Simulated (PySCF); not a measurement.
# C₇H₁₀Si: a tour of settings

Which settings matter for C₇H₁₀Si (`CC(C)C#CC#C[SiH3]`), and how do bad ones show?

Computed with PySCF 2.14.0, with density-fitted response routines of our own, on a single molecule, in the gas phase or a continuum. Atoms count from 0, in the outputs and in this text.

## Step 1: The molecule as given

18 atoms, charge 0, multiplicity 1; geometry from: GFN2-xTB.

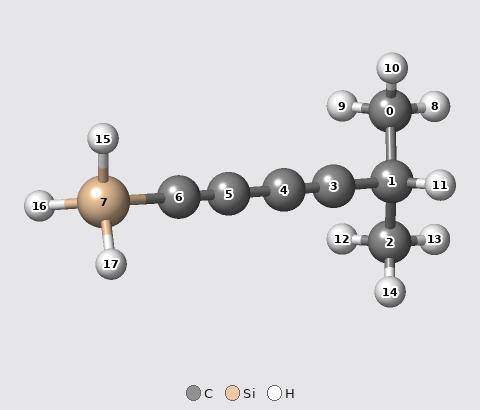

The starting geometry (carbon grey, silicon light orange, hydrogen white), atoms numbered; sticks join atoms by distance.

## Step 2: Shielding tensors: HSE06/pcSseg-1 in acetone

Job settings and geometry (Å):

```
{"job": {"kind": "nmr", "xc": "HSE06", "basis": "pcSseg-1", "solvent": "acetone", "pop": false}, "charge": 0, "multiplicity": 1}
C     -2.627222    -1.264924    -0.371518
C     -2.050662     0.008743     0.255416
C     -2.650065     1.260476    -0.393504
C     -0.609325     0.016696     0.112906
C      0.589864     0.017172    -0.036324
C      1.937523     0.014703    -0.192783
C      3.142930     0.007973    -0.338639
Si     4.969582    -0.007342    -0.557303
H     -3.707740    -1.287500    -0.246395
H     -2.399012    -1.297785    -1.435107
H     -2.202757    -2.149235     0.099249
H     -2.287739     0.016516     1.327926
H     -2.440567     1.268622    -1.461232
H     -3.728466     1.274198    -0.250398
H     -2.227937     2.161114     0.047320
H      5.480707    -1.292189    -0.070249
H      5.266975     0.158039    -1.983354
H      5.535152     1.101041     0.217571
```

Method: GIAO HSE06/pcSseg-1 NMR shielding, non-relativistic, IEF-PCM acetone.

The run is started by

```sh
OMP_NUM_THREADS=1 python probes_run.py task.json out
```

One launch serves the whole session: the jobs run in the order shown.

Output:

```text
coarse grid: 15432 points
cycle   1  E = -561.5734881485  dE =  8.359e-01  |g| = 4.491e-01  |ddm| = 4.294e+00
cycle   2  E = -561.5738544132  dE = -3.663e-04  |g| = 4.435e-01  |ddm| = 9.007e-01
cycle   3  E = -561.6225030700  dE = -4.865e-02  |g| = 1.108e-01  |ddm| = 4.754e-01
cycle   4  E = -561.6250700500  dE = -2.567e-03  |g| = 5.582e-02  |ddm| = 1.522e-01
cycle   5  E = -561.6259491453  dE = -8.791e-04  |g| = 1.096e-02  |ddm| = 5.640e-02
cycle   6  E = -561.6259783386  dE = -2.919e-05  |g| = 2.428e-03  |ddm| = 1.227e-02
cycle   7  E = -561.6259798520  dE = -1.513e-06  |g| = 4.727e-04  |ddm| = 3.118e-03
final grid: 144104 points
cycle   8  E = -561.6818668696  dE = -3.942e-05  |g| = 6.196e-03  |ddm| = 1.335e-01
cycle   9  E = -561.6818609651  dE =  5.904e-06  |g| = 7.570e-03  |ddm| = 1.208e-02
cycle  10  E = -561.6818749587  dE = -1.399e-05  |g| = 1.898e-03  |ddm| = 7.349e-03
cycle  11  E = -561.6818758353  dE = -8.766e-07  |g| = 4.942e-04  |ddm| = 1.933e-03
cycle  12  E = -561.6818758929  dE = -5.756e-08  |g| = 6.878e-05  |ddm| = 4.811e-04
cycle  13  E = -561.6818758725  dE =  2.036e-08  |g| = 3.207e-05  |ddm| = 1.115e-04
cycle  14  E = -561.6818758727  dE = -1.894e-10  |g| = 2.069e-05  |ddm| = 4.594e-05
converged SCF energy = -561.6818758727

GIAO shielding tensors (ppm)
atom      isotropic    diamagn.    paramagn.     s11        s22        s33       span
  0 C      162.141     247.909     -85.768    146.459    153.303    186.660     40.201
  1 C      162.478     248.839     -86.360    152.725    160.028    174.682     21.958
  2 C      162.292     247.812     -85.519    146.556    153.590    186.731     40.175
  3 C       89.919     270.507    -180.588    -15.515     -7.462    292.734    308.249
  4 C      115.553     247.495    -131.943     41.263     44.448    260.947    219.684
  5 C       85.843     255.012    -169.169     -4.266     -4.199    265.993    270.259
  6 C      107.258     267.205    -159.947     20.993     21.109    279.673    258.680
  7 Si     445.647     882.480    -436.832    438.359    438.739    459.844     21.485
  8 H       30.408      28.665       1.743     26.001     27.838     37.384     11.383
  9 H       30.515      30.520      -0.005     27.499     28.901     35.146      7.647
 10 H       30.174      30.336      -0.163     25.861     28.236     36.424     10.562
 11 H       28.812      31.506      -2.695     25.036     26.775     34.624      9.588
 12 H       30.526      30.455       0.071     27.506     28.886     35.184      7.678
 13 H       30.408      28.607       1.801     26.016     27.813     37.396     11.379
 14 H       30.191      30.265      -0.075     25.848     28.273     36.451     10.603
 15 H       27.391      28.758      -1.367     23.794     25.862     32.516      8.722
 16 H       27.389      28.726      -1.337     23.798     25.895     32.475      8.676
 17 H       27.400      28.728      -1.327     23.802     25.852     32.547      8.745
```

It took 35 s on 1 thread of Arm Neoverse V2, shared host; peak memory 1.1 GiB.

Shifts follow as δ = σ(reference) − σ, with reference shieldings (ppm) from runs at the same level and on the same kind of geometry: 1H TMS 31.69, 13C TMS 187.1, 29Si TMS 346.2. The references are single molecules in the same continuum. Atoms listed in one row are averaged.

| atoms | environment | σ (ppm) | δ (ppm) |
| --- | --- | --- | --- |
| C5 | alkyne carbon | 85.8 | 101.3 |
| C3 | alkyne carbon | 89.9 | 97.2 |
| C6 | alkyne carbon | 107.3 | 79.9 |
| C4 | alkyne carbon | 115.6 | 71.6 |
| C0, C2 | methyl carbon | 162.2 | 24.9 |
| C1 | propargylic sp3 CH | 162.5 | 24.7 |
| H15, H16, H17 | hydrogen on a silicon bonded to C | 27.39 | 4.30 |
| H11 | hydrogen on a propargylic sp3 CH | 28.81 | 2.88 |
| H8, H9, H10, H12, H13, H14 | hydrogen on a methyl carbon | 30.37 | 1.32 |
| Si7 | silicon bonded to C, 3 H | 445.6 | -99.5 |

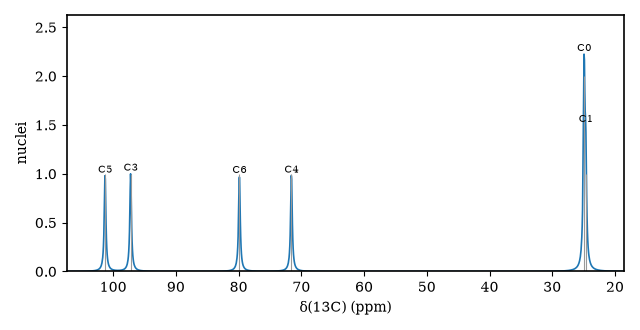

13C lines at the computed shifts, without couplings. Lines are broadened to a width of 0.31 ppm (Lorentzian).

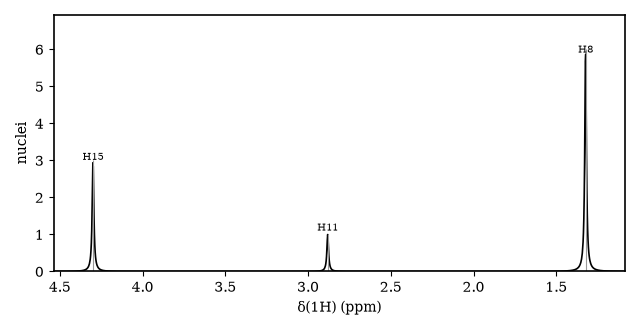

1H lines at the computed shifts, without couplings. Lines are broadened to a width of 0.01 ppm (Lorentzian).

## Step 3: NMR shieldings: PW91/pcSseg-1

The job, as its differences from that of step 2:

```diff
@@ -1,2 +1,2 @@
-{"job": {"kind": "nmr", "xc": "HSE06", "basis": "pcSseg-1", "solvent": "acetone", "pop": false}, "charge": 0, "multiplicity": 1}
+{"job": {"kind": "nmr", "xc": "PW91", "basis": "pcSseg-1", "pop": true}, "charge": 0, "multiplicity": 1}
 C     -2.627222    -1.264924    -0.371518
```

Method: GIAO PW91/pcSseg-1 NMR shielding, non-relativistic, gas phase.

Output:

```text
coarse grid: 15432 points
cycle   1  E = -561.7869833418  dE =  6.894e-01  |g| = 6.355e-01  |ddm| = 4.378e+00
cycle   2  E = -561.6993488082  dE =  8.763e-02  |g| = 8.393e-01  |ddm| = 1.632e+00
cycle   3  E = -561.8840342776  dE = -1.847e-01  |g| = 2.215e-01  |ddm| = 1.121e+00
cycle   4  E = -561.8925658326  dE = -8.532e-03  |g| = 1.362e-01  |ddm| = 2.961e-01
cycle   5  E = -561.8981116550  dE = -5.546e-03  |g| = 2.311e-02  |ddm| = 1.354e-01
cycle   6  E = -561.8982193141  dE = -1.077e-04  |g| = 1.009e-02  |ddm| = 3.061e-02
cycle   7  E = -561.8982282003  dE = -8.886e-06  |g| = 7.730e-03  |ddm| = 1.216e-02
cycle   8  E = -561.8982442622  dE = -1.606e-05  |g| = 7.327e-04  |ddm| = 6.847e-03
cycle   9  E = -561.8982443811  dE = -1.189e-07  |g| = 2.508e-04  |ddm| = 1.437e-03
final grid: 144104 points
cycle  10  E = -561.9689952195  dE = -4.081e-05  |g| = 9.800e-03  |ddm| = 1.445e-01
cycle  11  E = -561.9689472226  dE =  4.800e-05  |g| = 1.643e-02  |ddm| = 2.551e-02
cycle  12  E = -561.9690076343  dE = -6.041e-05  |g| = 6.613e-03  |ddm| = 1.859e-02
cycle  13  E = -561.9690203782  dE = -1.274e-05  |g| = 6.990e-04  |ddm| = 5.738e-03
cycle  14  E = -561.9690204741  dE = -9.589e-08  |g| = 3.735e-04  |ddm| = 1.211e-03
cycle  15  E = -561.9690205074  dE = -3.327e-08  |g| = 1.609e-04  |ddm| = 3.961e-04
cycle  16  E = -561.9690205135  dE = -6.146e-09  |g| = 2.525e-05  |ddm| = 1.569e-04
cycle  17  E = -561.9690205137  dE = -1.621e-10  |g| = 7.676e-06  |ddm| = 3.887e-05
converged SCF energy = -561.9690205137

GIAO shielding tensors (ppm)
atom      isotropic    diamagn.    paramagn.     s11        s22        s33       span
  0 C      155.849     246.729     -90.879    139.570    146.033    181.945     42.375
  1 C      154.920     250.254     -95.334    146.508    152.092    166.160     19.652
  2 C      155.989     246.644     -90.655    139.616    146.343    182.007     42.392
  3 C       92.376     269.607    -177.231     -9.642     -1.868    288.637    298.280
  4 C      109.635     246.871    -137.237     33.808     37.157    257.939    224.131
  5 C       82.444     254.788    -172.344     -7.679     -7.573    262.585    270.263
  6 C      106.535     265.828    -159.293     22.068     22.450    275.086    253.018
  7 Si     434.889     884.392    -449.503    424.866    425.227    454.573     29.707
  8 H       30.531      28.498       2.033     26.441     28.125     37.028     10.587
  9 H       30.512      30.623      -0.111     27.848     28.962     34.725      6.877
 10 H       30.109      30.407      -0.298     26.097     28.269     35.961      9.864
 11 H       28.835      31.903      -3.068     25.207     27.107     34.192      8.985
 12 H       30.525      30.555      -0.030     27.867     28.941     34.766      6.899
 13 H       30.532      28.444       2.088     26.457     28.101     37.039     10.582
 14 H       30.125      30.340      -0.215     26.083     28.307     35.986      9.903
 15 H       27.284      29.216      -1.932     23.768     25.776     32.308      8.540
 16 H       27.286      29.189      -1.904     23.776     25.812     32.269      8.493
 17 H       27.292      29.185      -1.892     23.775     25.764     32.338      8.563
```

Wall time 38 s (1 thread of Arm Neoverse V2, shared host); peak memory 0.79 GiB.

This run: δ C5 99.0, C3 89.1, C6 74.9, C4 71.8, H15 4.36, H11 2.82 ppm (means over like atoms).

## Step 4: Ultraviolet spectrum: PBE0/def2-SVPD

The job, as its differences from that of step 3:

```diff
@@ -1,2 +1,2 @@
-{"job": {"kind": "nmr", "xc": "PW91", "basis": "pcSseg-1", "pop": true}, "charge": 0, "multiplicity": 1}
+{"job": {"kind": "uv", "xc": "PBE0", "basis": "def2-SVPD", "nstates": 6, "ntriplets": 5, "tda": true}, "charge": 0, "multiplicity": 1}
 C     -2.627222    -1.264924    -0.371518
```

Level: TDA PBE0/def2-SVPD, vertical, gas phase, core orbitals frozen in the response.

Output:

```text
coarse grid: 15432 points
cycle   1  E = -561.2797255206  dE =  8.174e-01  |g| = 4.053e-01  |ddm| = 1.895e+01
cycle   2  E = -561.2824677517  dE = -2.742e-03  |g| = 3.900e-01  |ddm| = 5.262e+00
cycle   3  E = -561.3196028456  dE = -3.714e-02  |g| = 1.330e-01  |ddm| = 2.232e+00
cycle   4  E = -561.3238431742  dE = -4.240e-03  |g| = 5.638e-02  |ddm| = 4.009e-01
cycle   5  E = -561.3247523367  dE = -9.092e-04  |g| = 9.676e-03  |ddm| = 1.383e-01
cycle   6  E = -561.3247729354  dE = -2.060e-05  |g| = 3.319e-03  |ddm| = 4.955e-02
cycle   7  E = -561.3247747494  dE = -1.814e-06  |g| = 1.821e-03  |ddm| = 2.028e-02
final grid: 144104 points
cycle   8  E = -561.4041744788  dE = -2.865e-05  |g| = 8.348e-03  |ddm| = 2.823e-01
cycle   9  E = -561.4041454953  dE =  2.898e-05  |g| = 1.362e-02  |ddm| = 6.525e-02
cycle  10  E = -561.4041898415  dE = -4.435e-05  |g| = 3.311e-03  |ddm| = 2.988e-02
cycle  11  E = -561.4041926564  dE = -2.815e-06  |g| = 2.413e-04  |ddm| = 1.044e-02
cycle  12  E = -561.4041926703  dE = -1.385e-08  |g| = 7.705e-05  |ddm| = 2.618e-03
cycle  13  E = -561.4041926717  dE = -1.387e-09  |g| = 3.224e-05  |ddm| = 5.953e-04
cycle  14  E = -561.4041926718  dE = -1.392e-10  |g| = 2.090e-05  |ddm| = 1.163e-04
converged SCF energy = -561.4041926718

Static polarisability (au): isotropic 126.362, principal 81.175 87.213 210.698

Singlet excitations
state   eV       nm        f      main configurations
  1   4.4730    277.2   0.00001   H->L 0.58, H-1->L+1 0.39
  2   4.6507    266.6   0.00107   H-1->L 0.50, H->L+1 0.49
  3   4.6521    266.5   0.00164   H-1->L+1 0.59, H->L 0.40
  4   6.6208    187.3   0.01107   H->L+2 0.88
  5   6.6230    187.2   0.04897   H-1->L+2 0.86
  6   6.8928    179.9   0.00167   H-3->L 0.34, H->L+3 0.27, H-2->L+1 0.24

Triplet excitations (Tamm-Dancoff, eV): 3.5878 3.9563 3.9565 4.4744 5.9382
```

Wall time 40 s (1 thread of Arm Neoverse V2, shared host); peak memory 0.99 GiB.

Frontier orbitals and where they lie:

| orbital | eV | atoms |
| --- | --- | --- |
| HOMO−3 | -9.53 | C4 20 %, C5 19 %, C6 11 % |
| HOMO−2 | -9.51 | C5 19 %, C4 19 %, C6 11 % |
| HOMO−1 | -7.10 | C6 25 %, C3 22 %, C4 19 % |
| HOMO | -7.10 | C6 25 %, C3 22 %, C4 19 % |
| LUMO | -0.86 | C6 22 %, C5 19 %, C3 17 % |
| LUMO+1 | -0.82 | C6 23 %, C5 19 %, C3 18 % |
| LUMO+2 | 0.55 | Si7 19 %, C5 8 %, C4 8 % |

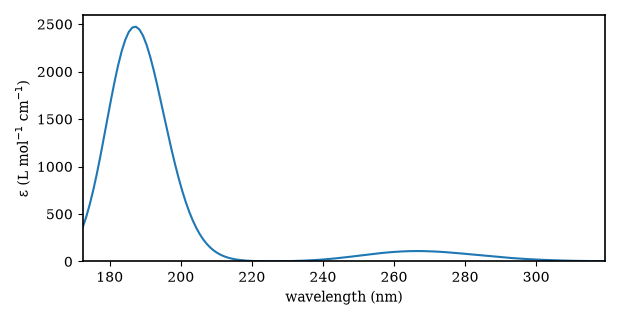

Absorption spectrum: each of the 6 states is a Gaussian band of 0.4 eV half-width at 1/e. Beyond the last state computed it falls off for lack of states.

Further results of this job:

| property | computed |
| --- | --- |
| dipole moment (D) | 1.82 |
| polarisability (Å³) | 18.72 |
| HOMO–LUMO gap (eV) | 6.24 |
| −ε(HOMO) (eV) | 7.10 |

## Step 5: NMR shieldings: BHandHLYP/pcSseg-1

The job, as its differences from that of step 4:

```diff
@@ -1,2 +1,2 @@
-{"job": {"kind": "uv", "xc": "PBE0", "basis": "def2-SVPD", "nstates": 6, "ntriplets": 5, "tda": true}, "charge": 0, "multiplicity": 1}
+{"job": {"kind": "nmr", "xc": "BHandHLYP", "basis": "pcSseg-1", "pop": false, "scf": {"diis": false, "max_cycle": 78}}, "charge": 0, "multiplicity": 1}
 C     -2.627222    -1.264924    -0.371518
```

With the program's defaults for keys left out, this is: GIAO BHandHLYP/pcSseg-1 NMR shielding, non-relativistic, gas phase.

Output:

```text
final grid: 144104 points
cycle   1  E = -561.8827729369  dE =  1.102e+00  |g| = 3.649e-01  |ddm| = 4.286e+00
cycle   2  E = -561.9099268096  dE = -2.715e-02  |g| = 2.280e-01  |ddm| = 6.833e-01
cycle   3  E = -561.9042742400  dE =  5.653e-03  |g| = 2.711e-01  |ddm| = 4.170e-01
cycle   4  E = -561.8776747030  dE =  2.660e-02  |g| = 4.110e-01  |ddm| = 5.810e-01
cycle   5  E = -561.7967327740  dE =  8.094e-02  |g| = 6.757e-01  |ddm| = 9.593e-01
cycle   6  E = -561.5331211349  dE =  2.636e-01  |g| = 1.183e+00  |ddm| = 1.604e+00
cycle   7  E = -560.5882182486  dE =  9.449e-01  |g| = 2.080e+00  |ddm| = 2.904e+00
cycle   8  E = -549.6164421817  dE =  1.097e+01  |g| = 5.372e+00  |ddm| = 2.799e+01
cycle   9  E = -398.1158366657  dE =  1.515e+02  |g| = 1.436e+01  |ddm| = 6.211e+01
cycle  10  E = -190.3298625020  dE =  2.078e+02  |g| = 2.304e+01  |ddm| = 7.454e+01
[... 58 cycles left out ...]
cycle  69  E = -27.6985923801  dE =  2.375e+01  |g| = 2.973e+01  |ddm| = 7.966e+01
cycle  70  E = -51.4436305478  dE = -2.375e+01  |g| = 2.582e+01  |ddm| = 7.966e+01
cycle  71  E = -27.6985923801  dE =  2.375e+01  |g| = 2.973e+01  |ddm| = 7.966e+01
cycle  72  E = -51.4436305478  dE = -2.375e+01  |g| = 2.582e+01  |ddm| = 7.966e+01
cycle  73  E = -27.6985923801  dE =  2.375e+01  |g| = 2.973e+01  |ddm| = 7.966e+01
cycle  74  E = -51.4436305478  dE = -2.375e+01  |g| = 2.582e+01  |ddm| = 7.966e+01
cycle  75  E = -27.6985923801  dE =  2.375e+01  |g| = 2.973e+01  |ddm| = 7.966e+01
cycle  76  E = -51.4436305478  dE = -2.375e+01  |g| = 2.582e+01  |ddm| = 7.966e+01
cycle  77  E = -27.6985923801  dE =  2.375e+01  |g| = 2.973e+01  |ddm| = 7.966e+01
cycle  78  E = -51.4436305478  dE = -2.375e+01  |g| = 2.582e+01  |ddm| = 7.966e+01
SCF not converged, last energy = -51.4436305478
```

Run time: 78 s. Hardware: 1 thread of Arm Neoverse V2, shared host; peak memory 0.79 GiB.

Diagnosis: The SCF swings between two densities 23.75 Eh apart: plain iteration without DIIS overshoots. Cure: turn DIIS on. Numbers printed on the way are no properties of the molecule.

(Continued in part 2 of 2.)
